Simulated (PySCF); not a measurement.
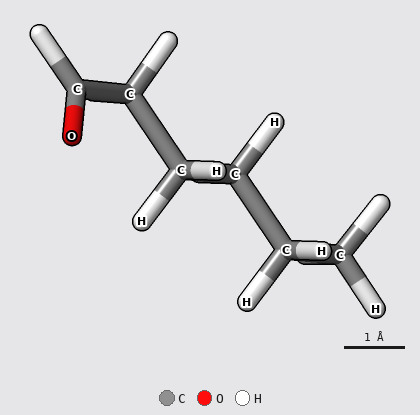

The structure as given in the input (stick view, seen at a tilt). Bond lengths as drawn: C–C 1.50 to 1.53 Å, C–H 1.09 to 1.11 Å and C–O 1.20 Å.

# NMR shielding calculation, with input and output: C6H12O

- system: C6H12O (hexanal)
- method: GIAO wB97X-D/pcSseg-1 NMR shielding, non-relativistic, gas phase (PySCF 2.14.0)

The geometry comes from this level: GFN2-xTB. Figures and captions count atoms from 1; the log counts them from 0 in places.

**The program's output**
```
coarse grid: 15048 points
cycle   1  E = -310.7486686351  dE =  9.813e-01  |g| = 8.234e-01  |ddm| = 3.637e+00
cycle   2  E = -310.5910376533  dE =  1.576e-01  |g| = 1.290e+00  |ddm| = 1.793e+00
cycle   3  E = -310.8892181469  dE = -2.982e-01  |g| = 6.081e-02  |ddm| = 1.168e+00
cycle   4  E = -310.8900388134  dE = -8.207e-04  |g| = 3.515e-02  |ddm| = 6.904e-02
cycle   5  E = -310.8903346479  dE = -2.958e-04  |g| = 6.084e-03  |ddm| = 3.683e-02
cycle   6  E = -310.8903464707  dE = -1.182e-05  |g| = 1.721e-03  |ddm| = 1.166e-02
cycle   7  E = -310.8903476068  dE = -1.136e-06  |g| = 6.380e-04  |ddm| = 5.399e-03
final grid: 142920 points
cycle   8  E = -310.9458332324  dE = -2.053e-04  |g| = 3.451e-03  |ddm| = 4.478e-02
cycle   9  E = -310.9458366715  dE = -3.439e-06  |g| = 2.029e-03  |ddm| = 9.010e-03
cycle  10  E = -310.9458372414  dE = -5.698e-07  |g| = 1.336e-03  |ddm| = 1.905e-03
cycle  11  E = -310.9458375567  dE = -3.153e-07  |g| = 3.026e-04  |ddm| = 1.687e-03
cycle  12  E = -310.9458375791  dE = -2.244e-08  |g| = 5.557e-05  |ddm| = 2.951e-04
cycle  13  E = -310.9458375805  dE = -1.347e-09  |g| = 1.045e-05  |ddm| = 1.764e-04
cycle  14  E = -310.9458375805  dE = -5.502e-11  |g| = 4.179e-06  |ddm| = 3.095e-05
```

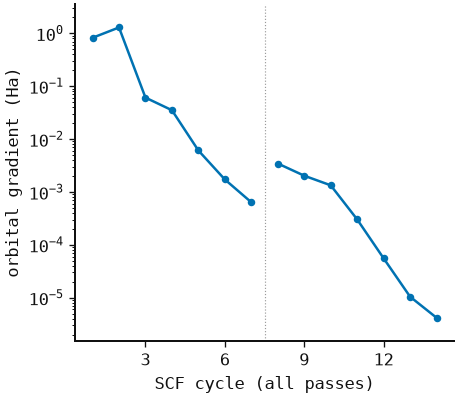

Convergence of the self-consistent field: orbital gradient against the SCF cycle. The dotted line marks the change from a coarse to the final integration grid. The first 7 cycles use a coarse grid, the final grid takes over at cycle 8, and the field converges after 14 cycles in all.

```
converged SCF energy = -310.9458375805

GIAO shielding tensors (ppm)
atom      isotropic    diamagn.    paramagn.     s11        s22        s33       span
  0 C      169.643     244.913     -75.269    158.309    163.463    187.158     28.849
  1 C      159.085     247.429     -88.344    146.743    157.519    172.992     26.249
  2 C      151.057     251.284    -100.227    132.762    147.025    173.385     40.623
  3 C      160.595     251.022     -90.428    150.874    157.204    173.706     22.833
  4 C      136.304     252.232    -115.927    105.630    125.059    178.224     72.593
  5 C      -19.992     243.128    -263.120   -117.836    -38.734     96.594    214.430
  6 O     -352.028     402.594    -754.621   -990.073   -451.941    385.932   1376.005
  7 H       30.879      29.233       1.645     26.767     29.143     36.726      9.959
  8 H       30.552      27.137       3.414     25.852     27.823     37.980     12.128
  9 H       30.876      29.439       1.437     26.765     29.133     36.730      9.965
 10 H       30.483      32.324      -1.841     25.583     30.579     35.287      9.705
 11 H       30.483      32.542      -2.059     25.584     30.583     35.282      9.698
 12 H       30.783      34.831      -4.048     26.182     31.596     34.569      8.386
 13 H       30.779      35.025      -4.247     26.179     31.589     34.569      8.390
 14 H       30.305      34.622      -4.317     25.631     30.545     34.739      9.109
 15 H       30.295      34.427      -4.132     25.602     30.549     34.733      9.131
 16 H       29.469      32.179      -2.710     26.246     28.362     33.800      7.554
 17 H       29.475      31.845      -2.371     26.264     28.373     33.787      7.523
 18 H       21.712      23.910      -2.198     19.380     19.806     25.950      6.569
```

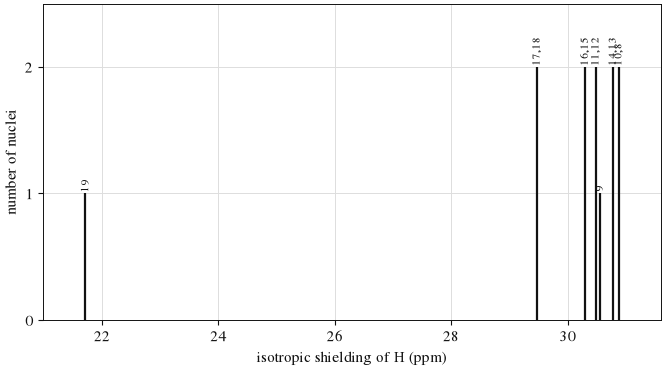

Isotropic shieldings of the hydrogen nuclei in this fixed geometry, labelled by atom number; shielding grows to the right, so chemical shift grows to the left. The least shielded is H19 (21.7 ppm), the most shielded H8 (30.9 ppm).

This output came from the following input.

**The input**
```
{"job": {"xc": "wB97X-D", "basis": "pcSseg-1", "kind": "nmr", "pop": false}, "charge": 0, "multiplicity": 1}
C     -3.010677     0.271271    -0.282720
C     -1.708527    -0.516262    -0.358494
C     -0.490336     0.374035    -0.123982
C      0.812809    -0.415917    -0.199111
C      2.035424     0.466996     0.031034
C      3.326384    -0.292908    -0.040387
O      3.441428    -1.465316    -0.256571
H     -3.025211     1.058509    -1.033448
H     -3.863147    -0.381557    -0.454234
H     -3.122260     0.731361     0.696791
H     -1.625498    -0.987399    -1.340265
H     -1.721331    -1.312196     0.389202
H     -0.477276     1.169839    -0.873127
H     -0.574170     0.846701     0.858000
H      0.805544    -1.211280     0.548510
H      0.899407    -0.891110    -1.178023
H      1.987834     0.949906     1.011704
H      2.081368     1.269095    -0.711808
H      4.218430     0.345482     0.131338
```

The first line tells a small driver script what to run in PySCF; the rest is the geometry in Å.

Run as:
```bash
OMP_NUM_THREADS=1 python <driver script> task.json out
```

**Key numbers**

```tsv
quantity	value
outcome	converged
total energy	−310.945838 hartree
HOMO	−9.30 eV
LUMO	1.42 eV
dipole moment	2.68 D
isotropic shielding, C	−20.0 to 169.6 ppm
isotropic shielding, O	−352.0 ppm
isotropic shielding, H	21.7 to 30.9 ppm
hardware	1 CPU thread, shared host
wall time	27 s
peak memory	0.93 GiB
```

Hardware used: one thread of Arm Neoverse V1. The machine was shared with other jobs.
